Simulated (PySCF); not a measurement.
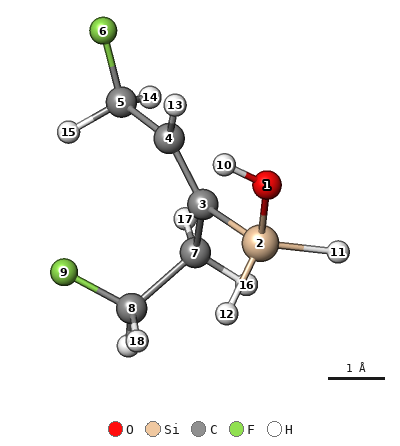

*The structure (ball-and-stick view, seen at a tilt; atoms are numbered from 1 in the order of the input).*

Bond lengths as drawn: C–C 1.33 to 1.52 Å, C–F 1.38 Å, C–H 1.08 to 1.10 Å, C–Si 1.89 Å, H–O 0.95 Å, H–Si 1.46 to 1.47 Å and O–Si 1.62 Å.

# C$_{5}$H$_{10}$F$_{2}$OSi: NMR shielding calculation

The run: NMR shielding calculation of C$_{5}$H$_{10}$F$_{2}$OSi. Method and program: GIAO PBE0/pcSseg-1 NMR shielding, non-relativistic, gas phase (PySCF 2.14.0).

The geometry comes from this level: GFN2-xTB. It belongs to a series of runs on one base structure; here: H on C replaced by CH2F. Figures and captions count atoms from 1; the log counts them from 0 in places.

The program's output
```
coarse grid: 16512 points
cycle   1  E = -760.0445420599  dE =  1.036e+00  |g| = 9.285e-01  |ddm| = 3.835e+00
cycle   2  E = -759.8833770482  dE =  1.612e-01  |g| = 1.352e+00  |ddm| = 1.850e+00
cycle   3  E = -760.1922775622  dE = -3.089e-01  |g| = 1.040e-01  |ddm| = 1.243e+00
cycle   4  E = -760.1940392063  dE = -1.762e-03  |g| = 5.219e-02  |ddm| = 1.298e-01
cycle   5  E = -760.1945999034  dE = -5.607e-04  |g| = 1.269e-02  |ddm| = 5.048e-02
cycle   6  E = -760.1946269286  dE = -2.703e-05  |g| = 6.325e-03  |ddm| = 1.360e-02
cycle   7  E = -760.1946367761  dE = -9.848e-06  |g| = 9.442e-04  |ddm| = 6.025e-03
final grid: 156104 points
cycle   8  E = -760.2705979967  dE = -5.041e-05  |g| = 9.796e-03  |ddm| = 3.289e-02
cycle   9  E = -760.2705818117  dE =  1.618e-05  |g| = 1.362e-02  |ddm| = 1.920e-02
cycle  10  E = -760.2706190531  dE = -3.724e-05  |g| = 1.170e-03  |ddm| = 1.103e-02
cycle  11  E = -760.2706192950  dE = -2.418e-07  |g| = 2.405e-04  |ddm| = 1.183e-03
cycle  12  E = -760.2706193053  dE = -1.034e-08  |g| = 8.040e-05  |ddm| = 2.461e-04
cycle  13  E = -760.2706193063  dE = -1.052e-09  |g| = 2.979e-05  |ddm| = 8.186e-05
cycle  14  E = -760.2706193065  dE = -1.507e-10  |g| = 8.018e-06  |ddm| = 2.709e-05
```

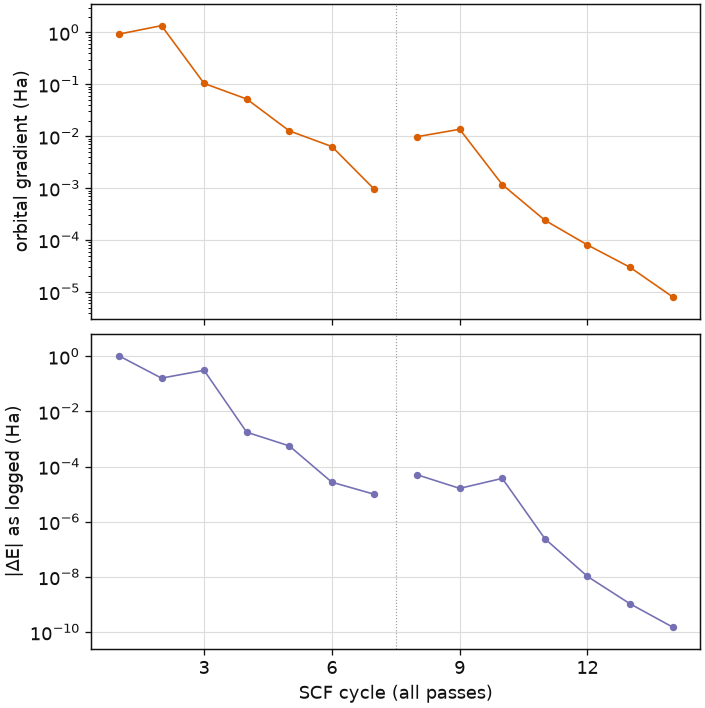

*Convergence of the self-consistent field: orbital gradient and size of the energy change against the SCF cycle. The dotted line marks the change from a coarse to the final integration grid.*

The first 7 cycles use a coarse grid, the final grid takes over at cycle 8, and the field converges after 14 cycles in all.

```
converged SCF energy = -760.2706193065

GIAO shielding tensors (ppm)
atom      isotropic    diamagn.    paramagn.     s11        s22        s33       span
  0 O      328.762     387.095     -58.333    299.010    333.305    353.973     54.963
  1 Si     384.019     880.557    -496.538    341.920    357.943    452.193    110.274
  2 C       46.767     266.273    -219.507    -51.025     24.039    167.287    218.311
  3 C       32.823     253.749    -220.926    -80.569     44.505    134.535    215.104
  4 C      100.303     246.123    -145.820     69.425     79.654    151.830     82.405
  5 F      429.754     469.726     -39.971    399.172    419.169    470.921     71.749
  6 C      152.045     249.881     -97.837    137.719    151.194    167.221     29.502
  7 C      100.097     241.178    -141.081     62.438     84.544    153.310     90.872
  8 F      413.882     476.347     -62.466    369.772    407.440    464.433     94.661
  9 H       30.420      32.356      -1.936     21.837     25.976     43.446     21.609
 10 H       26.767      29.426      -2.659     23.007     25.824     31.469      8.462
 11 H       26.321      30.073      -3.752     22.283     26.122     30.559      8.276
 12 H       25.213      34.246      -9.033     22.483     23.432     29.725      7.242
 13 H       26.002      29.562      -3.560     21.420     26.660     29.927      8.507
 14 H       25.983      29.870      -3.887     20.359     26.387     31.203     10.844
 15 H       29.874      31.711      -1.838     25.443     29.035     35.143      9.700
 16 H       29.128      32.410      -3.282     25.705     28.807     32.872      7.166
 17 H       27.143      29.938      -2.795     22.815     27.333     31.281      8.466
 18 H       26.895      27.874      -0.978     22.393     26.930     31.363      8.971
```

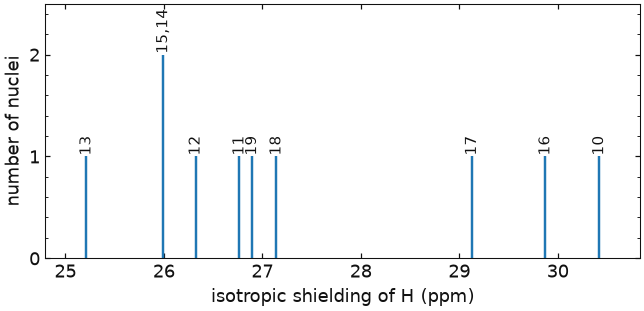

*Isotropic shieldings of the hydrogen nuclei in this fixed geometry, labelled by atom number; shielding grows to the right, so chemical shift grows to the left.*

The least shielded is H13 (25.2 ppm), the most shielded H10 (30.4 ppm).

The run was set up as follows.

Input
```
{"job": {"kind": "nmr", "xc": "PBE0", "basis": "pcSseg-1"}, "charge": 0, "multiplicity": 1}
O      3.191522    -0.170646     0.363807
Si     1.890998    -1.113344     0.148862
C      0.363402    -0.119905    -0.359393
C      0.391039     1.207653    -0.438612
C     -0.746187     2.107403    -0.807157
F     -0.304741     3.403944    -0.930884
C     -0.895120    -0.900041    -0.637710
C     -1.674432    -1.170933     0.644673
F     -2.135759     0.004869     1.189858
H      3.197854     0.565808     0.969110
H      2.324507    -1.985693    -0.934403
H      1.581769    -1.854362     1.378653
H      1.305896     1.743904    -0.225670
H     -1.194432     1.839568    -1.772332
H     -1.522329     2.112265    -0.032730
H     -0.640016    -1.867277    -1.072987
H     -1.544804    -0.364422    -1.332549
H     -1.041777    -1.639641     1.403792
H     -2.557193    -1.789900     0.453375
```

The first line tells a small driver script what to run in PySCF; the rest is the geometry in Å.

Run as:
```bash
OMP_NUM_THREADS=1 python <driver script> task.json out
```

Results in brief

- outcome: converged
- total energy: −760.270619 hartree
- HOMO: −7.56 eV
- LUMO: −0.39 eV
- dipole moment: 2.35 D
- isotropic shielding, O: 328.8 ppm
- isotropic shielding, Si: 384.0 ppm
- isotropic shielding, C: 32.8 to 152.0 ppm
- isotropic shielding, F: 413.9 to 429.8 ppm
- isotropic shielding, H: 25.2 to 30.4 ppm
- hardware: 1 CPU thread, shared host
- wall time: 37 s
- peak memory: 0.95 GiB

Hardware used: one thread of Arm Neoverse V1. The machine was shared with other jobs.
